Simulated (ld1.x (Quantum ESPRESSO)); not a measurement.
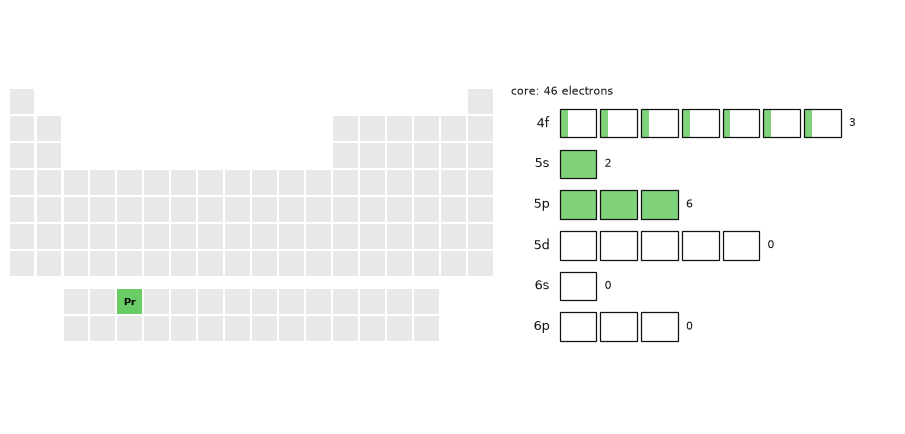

Fig. 1: Left, the place of praseodymium in the periodic table; right, the valence shells of the reference configuration: a box for each of the 2l + 1 orbitals, shaded by the share of the shell that is filled, with the electron count at the right.

**Run report: Pr, pseudopotential generation**

System: praseodymium (Pr, Z = 59), core [Kr] 4d10, reference valence 4f3 5s2 5p6 5d0 6s0 6p0 (an ion of charge +2), valence charge 13.
Method: PAW potential, Wu–Cohen, scalar-relativistic, made with ld1.x (Quantum ESPRESSO) 7.5.

**Input file**
```
 &input
   title='Pr', zed=59., rel=1, dft='WC', iswitch=3,
   config='[Xe] 4f3 5d0 6s0 6p0',
   nld=4, rlderiv=3.05, eminld=-6.0, emaxld=5.0, deld=0.02
 /
 &inputp
   pseudotype=3, lpaw=.true., tm=.true., lloc=-1, rcloc=1.55,
   nlcc=.true., new_core_ps=.true., rcore=1.05,
   which_augfun='BESSEL', rmatch_augfun=1.20,
   file_pseudopw='Pr.UPF', file_wfcaegen='ae.wfc', file_wfcncgen='nc.wfc', file_beta='beta', file_chi='chi', file_wfcusgen='us.wfc'
 /
8
5S  1  0   2.00   0.00  1.90  2.15  0.0
6S  2  0   0.00   0.00  1.90  2.15  0.0
5P  2  1   6.00   0.00  2.25  2.80  0.0
6P  3  1   0.00   0.00  2.25  2.80  0.0
5D  3  2   0.00   0.00  2.40  2.80  0.0
5D  3  2   0.00   1.05  2.40  2.80  0.0
4F  4  3   3.00   0.00  1.40  1.90  0.0
4F  4  3   0.00  -0.50  1.40  1.90  0.0
 &test
   configts(1)='4f3 5s2 5p6 5d0 6s0 6p0'
 /
```

**Input of the test run**
```
 &input
   title='Pr', zed=59., rel=1, dft='WC', iswitch=2,
   config='[Xe] 4f3 5d0 6s0 6p0'
 /
 &test
   file_pseudo='Pr.UPF', nconf=8,
   configts(1)='4f3 5s2 5p6 5d0 6s0 6p0',
   configts(2)='4f3 5s2 5p6 5d0 6s2 6p0',
   configts(3)='4f3 5s2 5p6 5d0 6s1 6p0',
   configts(4)='4f2 5s2 5p6 5d0 6s0 6p0',
   configts(5)='4f1 5s2 5p6 5d0 6s0 6p0',
   configts(6)='4f2 5s2 5p6 5d0 6s2 6p0',
   configts(7)='4f3 5s2 5p6 5d0.5 6s1.5 6p0',
   configts(8)='4f3 5s2 5p6 5d1 6s1 6p0'
 /
```

Hardware: 1 CPU thread, shared host.

Launched with:
```bash
ld1.x < Pr.in > Pr.out
```

**Log**
```
     Program LD1 v.7.5
     --------------------------- All-electron run ----------------------------

     Pr
     scalar relativistic calculation

     atomic number is 59.00
     dft =WC   lsd =0 sic =0 latt =0  beta=0.20 tr2=1.0E-14
     Exchange-correlation= WC
                           (   1   4  11   4   0   0   0)
     mesh =1255 r(mesh) =  99.23220 a.u. xmin = -7.00 dx = 0.01250
     1 Ry =  13.60569312 eV, c = 137.03599908

     n l     nl                  e(Ry)          e(Ha)          e(eV)
     1 0     1S 1( 2.00)     -3074.1272     -1537.0636    -41825.6320
     2 0     2S 1( 2.00)      -495.3220      -247.6610     -6739.1994
     2 1     2P 1( 6.00)      -443.3555      -221.6777     -6032.1583
     3 0     3S 1( 2.00)      -107.5702       -53.7851     -1463.5673
     3 1     3P 1( 6.00)       -91.1105       -45.5553     -1239.6220
     4 0     4S 1( 2.00)       -22.1107       -11.0553      -300.8313
     4 1     4P 1( 6.00)       -16.7335        -8.3667      -227.6708
     3 2     3D 1(10.00)       -67.9836       -33.9918      -924.9633
     5 0     5S 1( 2.00)        -3.8080        -1.9040       -51.8108
     5 1     5P 1( 6.00)        -2.5109        -1.2554       -34.1623
     4 2     4D 1(10.00)        -9.0438        -4.5219      -123.0472
     4 3     4F 1( 3.00)        -1.0193        -0.5096       -13.8677
     5 2     5D 1( 0.00)        -0.9884        -0.4942       -13.4479
     6 0     6S 1( 0.00)        -0.9594        -0.4797       -13.0536
     6 1     6P 1( 0.00)        -0.6923        -0.3462        -9.4196

     final scf error:  8.9E-15 reached in  29 iterations

     Etot =  -18471.710448 Ry,   -9235.855224 Ha, -251320.423813 eV

     Ekin =   19619.092403 Ry,    9809.546201 Ha,  266931.350584 eV
     Encl =  -44765.138689 Ry,  -22382.569344 Ha, -609060.739607 eV
     Eh   =    7103.556860 Ry,    3551.778430 Ha,   96648.814723 eV
     Exc  =    -429.221022 Ry,    -214.610511 Ha,   -5839.849513 eV

     normalization and overlap integrals

     s(1S/1S) =  1.000000  <r> =   0.0241  <r2> =    0.0008  r(max) =   0.0153
     s(2S/2S) =  1.000000  <r> =   0.1031  <r2> =    0.0125  r(max) =   0.0872
     s(2P/2P) =  1.000000  <r> =   0.0905  <r2> =    0.0100  r(max) =   0.0705
     s(3S/3S) =  1.000000  <r> =   0.2724  <r2> =    0.0848  r(max) =   0.2491
     s(3P/3P) =  1.000000  <r> =   0.2705  <r2> =    0.0848  r(max) =   0.2429
     s(4S/4S) =  1.000000  <r> =   0.6226  <r2> =    0.4374  r(max) =   0.5755
     s(4P/4P) =  1.000000  <r> =   0.6596  <r2> =    0.4948  r(max) =   0.6050
     s(3D/3D) =  1.000000  <r> =   0.2475  <r2> =    0.0722  r(max) =   0.2014
     s(5S/5S) =  1.000000  <r> =   1.5045  <r2> =    2.5432  r(max) =   1.3464
     s(5P/5P) =  1.000000  <r> =   1.7495  <r2> =    3.4637  r(max) =   1.5257
     s(4D/4D) =  1.000000  <r> =   0.7277  <r2> =    0.6147  r(max) =   0.6360
     s(4F/4F) =  1.000000  <r> =   1.1430  <r2> =    1.7744  r(max) =   0.6942
     s(5D/5D) =  1.000000  <r> =   2.6267  <r2> =    8.0024  r(max) =   2.1382
     s(6S/6S) =  1.000000  <r> =   3.7286  <r2> =   15.5116  r(max) =   3.3955
     s(6P/6P) =  1.000000  <r> =   4.5150  <r2> =   22.7694  r(max) =   4.0958

     ------------------------ End of All-electron run ------------------------

     --------------------- Generating PAW atomic setup --------------------

      Generating local potential from pseudized AE potential:
      Matching radius rcloc =   1.5500

      Local pseudo, rcloc= 1.564 Estimated cut-off energy=     9.82 Ry

      Computing core charge for nlcc:

       r > 1.06 : true rho core
      Core charge pseudized with two Bessel functions
      Integrated core pseudo-charge :  21.83
      Wfc-us  5S rcutus= 2.165  Estimated cut-off energy=    11.43 Ry
      Wfc-us  6S rcutus= 2.165  Estimated cut-off energy=    22.40 Ry
      Wfc-us  5P rcutus= 2.780  Estimated cut-off energy=    11.12 Ry
      Wfc-us  6P rcutus= 2.780  Estimated cut-off energy=    20.77 Ry
      Wfc-us  5D rcutus= 2.780  Estimated cut-off energy=    14.85 Ry
      Wfc-us  5D rcutus= 2.780  Estimated cut-off energy=    26.48 Ry
      Wfc-us  4F rcutus= 1.911  Estimated cut-off energy=    43.53 Ry
      Wfc-us  4F rcutus= 1.911  Estimated cut-off energy=    61.43 Ry

     Required augmentation: BESSEL   radius:    1.200000
     Suggested rho cutoff for augmentation: 106.79 Ry

     Estimated PAW energy = -504.927050 Ryd

     The PAW screened D coefficients
    12.72551     5.69891     0.00000     0.00000     0.00000     0.00000
     0.00000     0.00000
     5.69891     2.59115     0.00000     0.00000     0.00000     0.00000
     0.00000     0.00000
     0.00000     0.00000     1.25417     2.15499     0.00000     0.00000
     0.00000     0.00000
     0.00000     0.00000     2.15499     1.92995     0.00000     0.00000
     0.00000     0.00000
     0.00000     0.00000     0.00000     0.00000     0.33886     0.68435
     0.00000     0.00000
     0.00000     0.00000     0.00000     0.00000     0.68435     0.81448
     0.00000     0.00000
     0.00000     0.00000     0.00000     0.00000     0.00000     0.00000
    -1.40147    -0.72252
     0.00000     0.00000     0.00000     0.00000     0.00000     0.00000
    -0.72252    -0.40252

     The PAW descreened D coefficients (US)
    -1.54093    -0.70384     0.00000     0.00000     0.00000     0.00000
     0.00000     0.00000
    -0.70384    -0.39145     0.00000     0.00000     0.00000     0.00000
     0.00000     0.00000
     0.00000     0.00000     2.53815    -2.34192     0.00000     0.00000
     0.00000     0.00000
     0.00000     0.00000    -2.34192    -3.43329     0.00000     0.00000
     0.00000     0.00000
     0.00000     0.00000     0.00000     0.00000     0.29287    -1.13993
     0.00000     0.00000
     0.00000     0.00000     0.00000     0.00000    -1.13993    -3.31482
     0.00000     0.00000
     0.00000     0.00000     0.00000     0.00000     0.00000     0.00000
     9.87645     5.62742
     0.00000     0.00000     0.00000     0.00000     0.00000     0.00000
     5.62742     3.20207

     ------------------- End of pseudopotential generation -------------------

     --------------------------- All-electron run ----------------------------

     Pr
     scalar relativistic calculation

     atomic number is 59.00
     dft = SLA  PW   WCX  PBC   lsd =0 sic =0 latt =0  beta=0.20 tr2=1.0E-14
     Exchange-correlation=  SLA  PW   WCX  PBC
                           (   1   4  11   4   0   0   0)
     mesh =1255 r(mesh) =  99.23220 a.u. xmin = -7.00 dx = 0.01250
     1 Ry =  13.60569312 eV, c = 137.03599908

     n l     nl                  e(Ry)          e(Ha)          e(eV)
     1 0     1S 1( 2.00)     -3074.1272     -1537.0636    -41825.6320
     2 0     2S 1( 2.00)      -495.3220      -247.6610     -6739.1994
     2 1     2P 1( 6.00)      -443.3555      -221.6777     -6032.1583
     3 0     3S 1( 2.00)      -107.5702       -53.7851     -1463.5673
     3 1     3P 1( 6.00)       -91.1105       -45.5553     -1239.6220
     4 0     4S 1( 2.00)       -22.1107       -11.0553      -300.8313
     4 1     4P 1( 6.00)       -16.7335        -8.3667      -227.6708
     3 2     3D 1(10.00)       -67.9836       -33.9918      -924.9633
     5 0     5S 1( 2.00)        -3.8080        -1.9040       -51.8108
     5 1     5P 1( 6.00)        -2.5109        -1.2554       -34.1623
     4 2     4D 1(10.00)        -9.0438        -4.5219      -123.0472
     4 3     4F 1( 3.00)        -1.0193        -0.5096       -13.8677
     5 2     5D 1( 0.00)        -0.9884        -0.4942       -13.4479
     6 0     6S 1( 0.00)        -0.9594        -0.4797       -13.0536
     6 1     6P 1( 0.00)        -0.6923        -0.3462        -9.4196

     final scf error:  8.9E-15 reached in  29 iterations

     Etot =  -18471.710448 Ry,   -9235.855224 Ha, -251320.423813 eV

     Ekin =   19619.092403 Ry,    9809.546201 Ha,  266931.350584 eV
     Encl =  -44765.138689 Ry,  -22382.569344 Ha, -609060.739607 eV
     Eh   =    7103.556860 Ry,    3551.778430 Ha,   96648.814723 eV
     Exc  =    -429.221022 Ry,    -214.610511 Ha,   -5839.849513 eV

     normalization and overlap integrals

     s(1S/1S) =  1.000000  <r> =   0.0241  <r2> =    0.0008  r(max) =   0.0153
     s(2S/2S) =  1.000000  <r> =   0.1031  <r2> =    0.0125  r(max) =   0.0872
     s(2P/2P) =  1.000000  <r> =   0.0905  <r2> =    0.0100  r(max) =   0.0705
     s(3S/3S) =  1.000000  <r> =   0.2724  <r2> =    0.0848  r(max) =   0.2491
     s(3P/3P) =  1.000000  <r> =   0.2705  <r2> =    0.0848  r(max) =   0.2429
     s(4S/4S) =  1.000000  <r> =   0.6226  <r2> =    0.4374  r(max) =   0.5755
     s(4P/4P) =  1.000000  <r> =   0.6596  <r2> =    0.4948  r(max) =   0.6050
     s(3D/3D) =  1.000000  <r> =   0.2475  <r2> =    0.0722  r(max) =   0.2014
     s(5S/5S) =  1.000000  <r> =   1.5045  <r2> =    2.5432  r(max) =   1.3464
     s(5P/5P) =  1.000000  <r> =   1.7495  <r2> =    3.4637  r(max) =   1.5257
     s(4D/4D) =  1.000000  <r> =   0.7277  <r2> =    0.6147  r(max) =   0.6360
     s(4F/4F) =  1.000000  <r> =   1.1430  <r2> =    1.7744  r(max) =   0.6942
     s(5D/5D) =  1.000000  <r> =   2.6267  <r2> =    8.0024  r(max) =   2.1382
     s(6S/6S) =  1.000000  <r> =   3.7286  <r2> =   15.5116  r(max) =   3.3955
     s(6P/6P) =  1.000000  <r> =   4.5150  <r2> =   22.7694  r(max) =   4.0958

     ------------------------ End of All-electron run ------------------------

     Computing logarithmic derivative in   3.05333
     Computing logarithmic derivative in   3.05333
     Computing the partial wave expansion
     R is outside the sphere for l=    0 j= 0.00
     R is outside the sphere for l=    0 j= 0.00
     R is outside the sphere for l=    1 j= 0.00
     R is outside the sphere for l=    1 j= 0.00
     R is outside the sphere for l=    2 j= 0.00
     R is outside the sphere for l=    2 j= 0.00
     R is outside the sphere for l=    3 j= 0.00
     R is outside the sphere for l=    3 j= 0.00

     ---------------------- Testing the pseudopotential ----------------------

     Pr
     scalar relativistic calculation

     atomic number is 59.00   valence charge is 13.00
     dft = SLA  PW   WCX  PBC   lsd =0 sic =0 latt =0  beta=0.20 tr2=1.0E-14
     mesh =1255 r(mesh) =  99.23220 xmin = -7.00 dx = 0.01250

     n l     nl             e AE (Ry)        e PS (Ry)    De AE-PS (Ry)
     4 3     4F   1( 3.00)       -1.01925       -1.01925       -0.00000
     1 0     5S   1( 2.00)       -3.80802       -3.80802       -0.00000
     2 1     5P   1( 6.00)       -2.51088       -2.51088       -0.00000
     3 2     5D   1( 0.00)       -0.98840       -0.98840        0.00000
     2 0     6S   1( 0.00)       -0.95942       -0.95942       -0.00000
     3 1     6P   1( 0.00)       -0.69233       -0.69233       -0.00000

     eps = 4.1E-15  iter =  7

     Etot =  -18471.710448 Ry,   -9235.855224 Ha, -251320.423813 eV
     Etotps =  -504.927048 Ry,    -252.463524 Ha,   -6869.882465 eV

     Ekin =     180.719099 Ry,      90.359549 Ha,    2458.808599 eV
     Encl =    -327.314397 Ry,    -163.657199 Ha,   -4453.339244 eV
     Ehrt =      70.889275 Ry,      35.444638 Ha,     964.497722 eV
     Ecxc =    -429.221025 Ry,    -214.610512 Ha,   -5839.849542 eV
     (Ecc =     -63.489275 Ry,     -31.744638 Ha,    -863.815593 eV)

     ---------------------- End of pseudopotential test ----------------------
```

**Output of the test run (extracts)**
```
     ---------------------- Testing the pseudopotential ----------------------

     Pr
     scalar relativistic calculation

     atomic number is 59.00   valence charge is 13.00
     dft =SLA  PW   WCX  PBC   lsd =0 sic =0 latt =0  beta=0.20 tr2=1.0E-14
     mesh =1255 r(mesh) =  99.23220 xmin = -7.00 dx = 0.01250

     n l     nl             e AE (Ry)        e PS (Ry)    De AE-PS (Ry)
     4 3     4F   1( 3.00)       -1.01925       -1.01925       -0.00000
     1 0     5S   1( 2.00)       -3.80802       -3.80802       -0.00000
     2 1     5P   1( 6.00)       -2.51088       -2.51088       -0.00000
     3 2     5D   1( 0.00)       -0.98840       -0.98840        0.00000
     2 0     6S   1( 0.00)       -0.95942       -0.95942       -0.00000
     3 1     6P   1( 0.00)       -0.69233       -0.69233       -0.00000

     eps = 4.3E-15  iter =  7

     Etot =  -18471.710448 Ry,   -9235.855224 Ha, -251320.423813 eV
     Etotps =  -504.927048 Ry,    -252.463524 Ha,   -6869.882464 eV

     Ekin =     180.719099 Ry,      90.359549 Ha,    2458.808599 eV
     Encl =    -327.314397 Ry,    -163.657199 Ha,   -4453.339243 eV
     Ehrt =      70.889275 Ry,      35.444638 Ha,     964.497722 eV
     Ecxc =    -429.221025 Ry,    -214.610512 Ha,   -5839.849542 eV
     (Ecc =     -63.489275 Ry,     -31.744638 Ha,    -863.815593 eV)

     ---------------------- End of pseudopotential test ----------------------
```

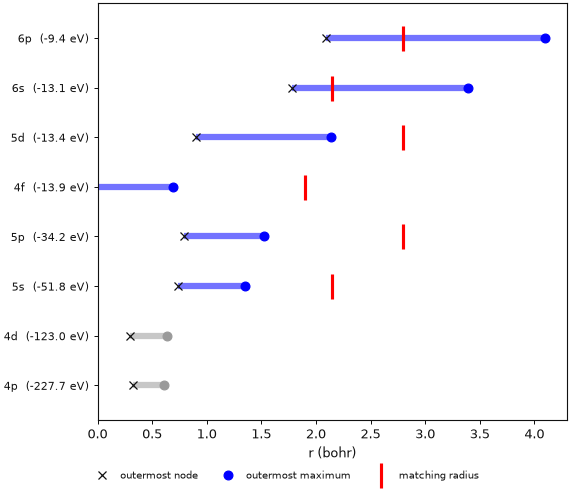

Fig. 2: Outer shells of the all-electron reference atom: each bar runs from the outermost node (or the nucleus) to the outermost maximum of u(r); the tick is the radius chosen for the pseudo-wave. Shells without a tick have no pseudo-wave of their own. Levels, nodes and maxima are from ld1.x, scalar-relativistic.

- Radii against the shells: 5s: 2.15 bohr, outside the maximum; 5p: 2.80 bohr, outside the maximum; 4f: 1.90 bohr, outside the maximum; 5d: 2.80 bohr, outside the maximum; 6s: 2.15 bohr, between node and maximum; 6p: 2.80 bohr, between node and maximum. The p and d channels couldn't be tested for ghost states or cutoffs, since the overlap operator isn't positive definite there.

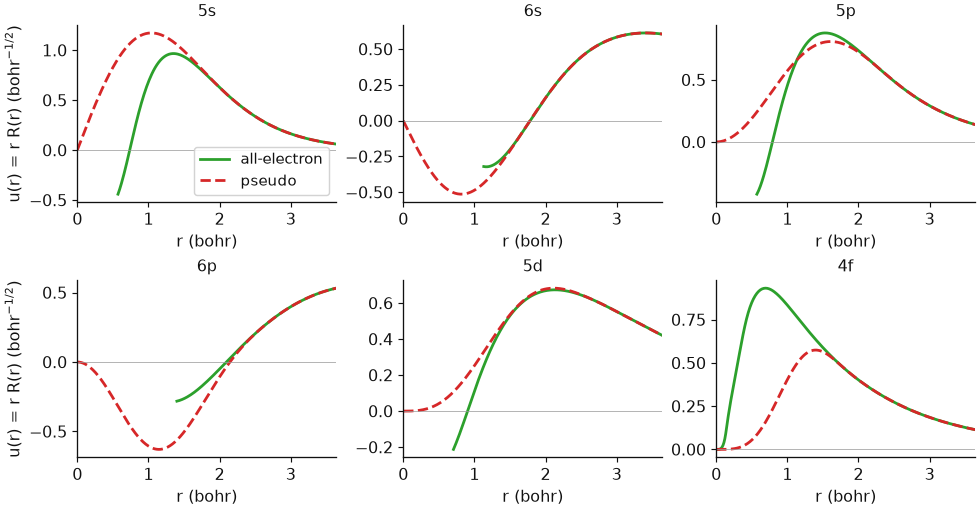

Fig. 3: Partial waves u(r) = r R(r), all-electron (solid) and pseudo (dashed). The innermost oscillations of some all-electron curves aren't drawn. Reference configuration 4f3 5s2 5p6 5d0 6s0 6p0.

- Matching radii: 5s at 2.15 bohr; 6s at 2.15 bohr; 5p at 2.80 bohr; 6p at 2.80 bohr; 5d at 2.80 bohr; 4f at 1.90 bohr. The curves merge smoothly, so the plot gives these only roughly.
- Nodes of the pseudo-waves: 5s has no node; 6s has a node at about 1.8 bohr; 5p has no node; 6p has a node at about 2.1 bohr; 5d has no node; 4f has no node. A node in 6s and 6p is allowed, since a lower shell of the same l is also in the valence. The potential isn't sound: its overlap operator has a negative eigenvalue, -0.2.

**Key numbers**

- outcome: generated, but the overlap operator is not positive, so unusable
- configuration tests: test run stopped at test 1 of 7 (negative rho)
- lowest eigenvalue of the overlap operator S in a Bessel basis (separate test): -0.2 (p channel); it is negative, so in a basis up to 400 Ry S is not positive definite
- range over which the phases arctan(r u′/u) at the test radius agree within 0.05 rad (a looser test near the poles than one of phase shifts): s: up to about -0.1 Ry; d: over the whole range computed; f: up to about 4.1 Ry; p: not judged
- wall time: 1.3 s

**Remarks**

The p and d channels couldn't be tested for ghost states or cutoffs, since the overlap operator isn't positive definite there.
